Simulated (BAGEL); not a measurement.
# singlet [SiNH4O2]+: a chain of runs

Wanted: a single-point energy (singlet [SiNH4O2]+, HF/cc-pVDZ), then a single-point energy (doublet SiNH4O2, NEVPT2(3,3)/cc-pVDZ), then the energy (doublet SiNH4O2, CASPT2(3,3)/cc-pVDZ) of H4NO2Si. 

The results are computed with BAGEL 1.2.2.

5 further runs of the same task are left out: 5 set aside as unsound or not needed.

### Step 1. The molecule

[SiNH4O2]+ has 8 atoms, charge +1, and is taken as a singlet. SMILES of the parent species: `N[Si](O)O`. The O3–H7 distance was set to 1.533 Å, away from the relaxed value. That shape belongs to the parent species and isn't relaxed for this state. At this shape a bond of the SMILES string is far longer than usual.

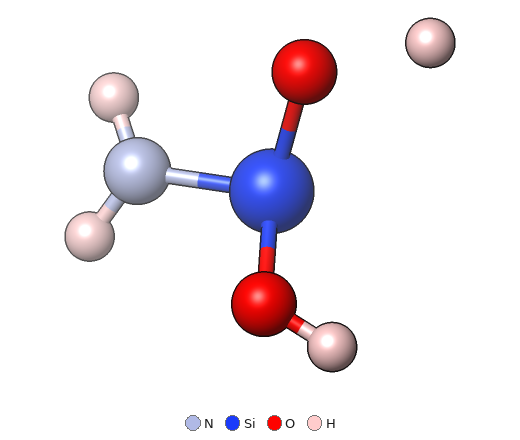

The structure, seen from a chosen angle (nitrogen light blue, silicon blue, oxygen red, hydrogen pink).

### Step 2. A single-point energy at HF/cc-pVDZ (density fitting with svp-jkfit) (run 1)

Contents of input.json:

```json
{ "bagel": [

{
  "title": "molecule",
  "basis": "cc-pvdz.json",
  "df_basis": "svp-jkfit",
  "angstrom": true,
  "geometry": [
    { "atom": "N", "xyz": [   -0.863559,    1.602801,    0.419383 ] },
    { "atom": "Si", "xyz": [   -0.269559,    0.092201,   -0.085917 ] },
    { "atom": "O", "xyz": [    1.276041,    0.047501,    0.492683 ] },
    { "atom": "O", "xyz": [   -1.322059,   -0.998899,    0.567983 ] },
    { "atom": "H", "xyz": [   -0.294359,    2.429801,    0.355183 ] },
    { "atom": "H", "xyz": [   -1.849159,    1.803201,    0.400583 ] },
    { "atom": "H", "xyz": [    2.250900,   -0.848000,   -0.280900 ] },
    { "atom": "H", "xyz": [   -1.394959,   -1.835199,    0.105883 ] }
  ]
},
{ "title": "hf", "charge": 1 },
{ "title": "print", "file": "orbitals.molden", "orbitals": true }

]}
```

The basis set cc-pVDZ is read from a file made from the Basis Set Exchange's data (not shown).

The run is started by

```sh
$ BAGEL_NUM_THREADS=1 BAGEL input.json > input.out
```

What it wrote:

```text
* using 1 threads per process

  ===============================================================
  ===============================================================

  *** Geometry ***

  { "atom" : "N", "xyz" : [     -1.631890,      3.028855,      0.792519 ] },
  { "atom" : "Si", "xyz" : [     -0.509393,      0.174235,     -0.162360 ] },
  { "atom" : "O", "xyz" : [      2.411368,      0.089764,      0.931036 ] },
  { "atom" : "O", "xyz" : [     -2.498329,     -1.887646,      1.073332 ] },
  { "atom" : "H", "xyz" : [     -0.556258,      4.591658,      0.671199 ] },
  { "atom" : "H", "xyz" : [     -3.494404,      3.407556,      0.756992 ] },
  { "atom" : "H", "xyz" : [      4.253585,     -1.602488,     -0.530824 ] },
  { "atom" : "H", "xyz" : [     -2.636090,     -3.468023,      0.200090 ] },

  Number of auxiliary basis functions:      431

  Since a DF basis is specified, we compute 2- and 3-index integrals:
    o Being stored without compression. Storage requirement is 0.022 GB

  Number of basis functions:       80
  Number of electrons      :       41

    * METHOD: MOLECULE                             0.20

  *** RHF ***

  === Nuclear Repulsion ===
   174.3102630448

      * DIIS with orbital gradients will be used.

  === RHF iteration (cc-pvdz.json) ===
      0       -494.70603578          0.02386831           0.05
      1       -494.87958797          0.02084926           0.05
      2       -495.11675078          0.00241157           0.05
      3       -495.11980168          0.00118415           0.05
      4       -495.12104976          0.00034944           0.04
      5       -495.12117725          0.00012093           0.04
      6       -495.12119882          0.00005964           0.04
      7       -495.12120495          0.00002606           0.04
      8       -495.12120581          0.00001032           0.04
      9       -495.12120595          0.00000435           0.04
     10       -495.12120597          0.00000254           0.04
     11       -495.12120598          0.00000117           0.04
     12       -495.12120598          0.00000047           0.04
     13       -495.12120598          0.00000024           0.04
     14       -495.12120598          0.00000013           0.04
     15       -495.12120598          0.00000005           0.04
     16       -495.12120598          0.00000002           0.04
     17       -495.12120598          0.00000001           0.04
     18       -495.12120598          0.00000001           0.04
    * SCF iteration converged.

    * Permanent dipole moment:
           (   -0.491685,     0.558797,     2.129972) a.u.

    * METHOD: HF                                   0.89

    * METHOD: PRINT                                0.01

  ===============================================================
```

It took 1.5 s on 1 thread of Intel Xeon 6975P-C (Granite Rapids), shared host; peak memory 0.14 GiB.

### Step 3. Doublet neutral SiNH4O2: the energy at NEVPT2(3,3)/cc-pVDZ (density fitting with svp-jkfit) (run 2)

Contents of job.json:

```json
{ "bagel" : [

{
  "title" : "molecule",
  "basis" : "cc-pvdz.json",
  "df_basis" : "svp-jkfit",
  "angstrom" : "true",
  "geometry" : [
    { "atom" : "N", "xyz" : [   -0.863559,    1.602801,    0.419383 ] },
    { "atom" : "Si", "xyz" : [   -0.269559,    0.092201,   -0.085917 ] },
    { "atom" : "O", "xyz" : [    1.276041,    0.047501,    0.492683 ] },
    { "atom" : "O", "xyz" : [   -1.322059,   -0.998899,    0.567983 ] },
    { "atom" : "H", "xyz" : [   -0.294359,    2.429801,    0.355183 ] },
    { "atom" : "H", "xyz" : [   -1.849159,    1.803201,    0.400583 ] },
    { "atom" : "H", "xyz" : [    2.250900,   -0.848000,   -0.280900 ] },
    { "atom" : "H", "xyz" : [   -1.394959,   -1.835199,    0.105883 ] }
  ]
},
{ "title" : "hf", "charge" : 1 },
{ "title" : "casscf", "nstate" : 1, "nact" : 3, "nclosed" : 19, "nspin" : 1, "active" : [18, 21, 22], "maxiter" : 200, "natocc" : "true" },
{
  "title" : "nevpt2",
  "nstate" : 1,
  "nact" : 3,
  "nclosed" : 19,
  "nspin" : 1,
  "active" : [18, 21, 22],
  "maxiter" : 200,
  "natocc" : "true",
  "ncore" : 8
},
{ "title" : "print", "file" : "orbitals.molden", "orbitals" : "true" }

]}
```

The basis set cc-pVDZ is read from a file made from the Basis Set Exchange's data (not shown).

The run is started by

```sh
$ BAGEL_NUM_THREADS=1 BAGEL job.json > job.out
```

What it wrote:

```text
* using 1 threads per process

  ===============================================================
  ===============================================================

  *** Geometry ***

  { "atom" : "N", "xyz" : [     -1.631890,      3.028855,      0.792519 ] },
  { "atom" : "Si", "xyz" : [     -0.509393,      0.174235,     -0.162360 ] },
  { "atom" : "O", "xyz" : [      2.411368,      0.089764,      0.931036 ] },
[... 4 lines of this table left out ...]
  { "atom" : "H", "xyz" : [     -2.636090,     -3.468023,      0.200090 ] },

  Number of auxiliary basis functions:      431

  Since a DF basis is specified, we compute 2- and 3-index integrals:
    o Being stored without compression. Storage requirement is 0.022 GB

[... 18 lines left out ...]
    * SCF iteration converged.
[... 1 line left out ...]
    * Permanent dipole moment:
[... 28 lines left out ...]
    * Second-order optimization converged. *
[... 5 lines left out ...]
      0  0      -495.37930170     6.83e-02      0.00
      1  0      -495.43419024     1.35e-02      0.00
      2  0      -495.43716492     1.35e-03      0.00
[... 4 lines of this table left out ...]
      7  0 *    -495.43719565     1.20e-15      0.00

     * ci vector, state   0, <S^2> = 0.7500
       2a.    -0.9617371923
       .a2    -0.2704388368

    * METHOD: CASSCF                               3.84

    * freezing 8 orbitals

  === DF-NEVPT2 calculation ===

    * 3-index integral transformation done
    * assembly done

      NEVPT2 correlation energy:   -0.5955979622      0.16

          (+0)     -0.4778182006
          (+0)'    -0.0305955871
          (+1)     -0.0250797606
          (+1)'    -0.0009838723
          (+2)     -0.0006938853
          (-1)     -0.0553637484
          (-1)'    -0.0008426357
          (-2)     -0.0042202721

      NEVPT2 total energy:       -496.0327936169

    * METHOD: NEVPT2                               0.25

    * METHOD: PRINT                                0.01

  ===============================================================
```

Wall time 5.7 s (1 thread of Intel Xeon 6975P-C (Granite Rapids), shared host); peak memory 0.14 GiB.

### Step 4. Doublet neutral SiNH4O2: a single-point energy at CASPT2(3,3)/cc-pVDZ (density fitting with svp-jkfit) (run 3)

Contents of caspt2.json:

```json
{ "bagel" : [

{
  "title" : "molecule",
  "basis" : "cc-pvdz.json",
  "df_basis" : "svp-jkfit",
  "angstrom" : true,
  "geometry" : [
    { "atom" : "N", "xyz" : [      -0.863559,       1.602801,       0.419383 ] },
    { "atom" : "Si", "xyz" : [      -0.269559,       0.092201,      -0.085917 ] },
    { "atom" : "O", "xyz" : [       1.276041,       0.047501,       0.492683 ] },
    { "atom" : "O", "xyz" : [      -1.322059,      -0.998899,       0.567983 ] },
    { "atom" : "H", "xyz" : [      -0.294359,       2.429801,       0.355183 ] },
    { "atom" : "H", "xyz" : [      -1.849159,       1.803201,       0.400583 ] },
    { "atom" : "H", "xyz" : [       2.250900,      -0.848000,      -0.280900 ] },
    { "atom" : "H", "xyz" : [      -1.394959,      -1.835199,       0.105883 ] }
  ]
},

{ "title" : "hf", "charge" : 1 },

{ "title" : "casscf", "nstate" : 1, "nact" : 3, "nclosed" : 19, "nspin" : 1, "active" : [18, 21, 22], "maxiter" : 200, "natocc" : true },

{ "title" : "print", "file" : "orbitals.molden", "orbitals" : true },

{ "title" : "smith", "method" : "caspt2", "ms" : true, "xms" : true, "sssr" : true, "shift" : 0.2, "shift_imag" : true, "ncore" : 8 }

]}
```

The basis set cc-pVDZ is read from a file made from the Basis Set Exchange's data (not shown).

The run is started by

```sh
$ BAGEL_NUM_THREADS=1 BAGEL caspt2.json > caspt2.out
```

What it wrote:

```text
* using 1 threads per process

  ===============================================================
  ===============================================================

  *** Geometry ***

  { "atom" : "N", "xyz" : [     -1.631890,      3.028855,      0.792519 ] },
  { "atom" : "Si", "xyz" : [     -0.509393,      0.174235,     -0.162360 ] },
  { "atom" : "O", "xyz" : [      2.411368,      0.089764,      0.931036 ] },
[... 4 lines of this table left out ...]
  { "atom" : "H", "xyz" : [     -2.636090,     -3.468023,      0.200090 ] },

  Number of auxiliary basis functions:      431

  Since a DF basis is specified, we compute 2- and 3-index integrals:
    o Being stored without compression. Storage requirement is 0.022 GB

[... 18 lines left out ...]
    * SCF iteration converged.
[... 1 line left out ...]
    * Permanent dipole moment:
[... 28 lines left out ...]
    * Second-order optimization converged. *
[... 11 lines left out ...]
     * ci vector, state   0, <S^2> = 0.7500
[... 16 lines left out ...]
    * Zeroth order energy : state  0       -0.9840322035
[... 4 lines left out ...]
       #      aibj      arbs      arbi      airj      risj      airs      arst      rist         Etot      error   time
[... 2 lines left out ...]
       0  -0.47667  -0.00510  -0.05788  -0.02713  -0.00090  -0.02930  -0.00097  -0.00110   -0.5990519  0.0012921   0.09
       1  -0.47676  -0.00512  -0.05799  -0.02721  -0.00094  -0.02958  -0.00099  -0.00114   -0.5997343  0.0001517   0.07
       2  -0.47677  -0.00512  -0.05798  -0.02721  -0.00094  -0.02960  -0.00099  -0.00115   -0.5997468  0.0000276   0.07
       3  -0.47677  -0.00512  -0.05798  -0.02721  -0.00094  -0.02960  -0.00099  -0.00115   -0.5997471  0.0000048   0.08
       4  -0.47677  -0.00512  -0.05798  -0.02721  -0.00094  -0.02960  -0.00099  -0.00115   -0.5997472  0.0000009   0.08

      ------------------------------------------------------------------------------------------------------------------

    * CASPT2 energy : state  0     -496.0395293122
        w/o shift correction       -496.0369428167
        reference weight              0.8495877038

    * METHOD: SMITH                                0.57

  ===============================================================
```

It took 6.6 s on 1 thread of Intel Xeon 6975P-C (Granite Rapids), shared host; peak memory 0.17 GiB.

### Step 5. Results

```
                                    quantity          value
             run 1, HF/cc-pVDZ: total energy  -495.12121 Eh
              run 1, HF/cc-pVDZ: HOMO energy      -17.20 eV
              run 1, HF/cc-pVDZ: LUMO energy       -6.06 eV
            run 1, HF/cc-pVDZ: HOMO–LUMO gap       11.14 eV
doublet neutral SiNH4O2, run 2: total energy  -496.03279 Eh
doublet neutral SiNH4O2, run 3: total energy  -496.03953 Eh
```
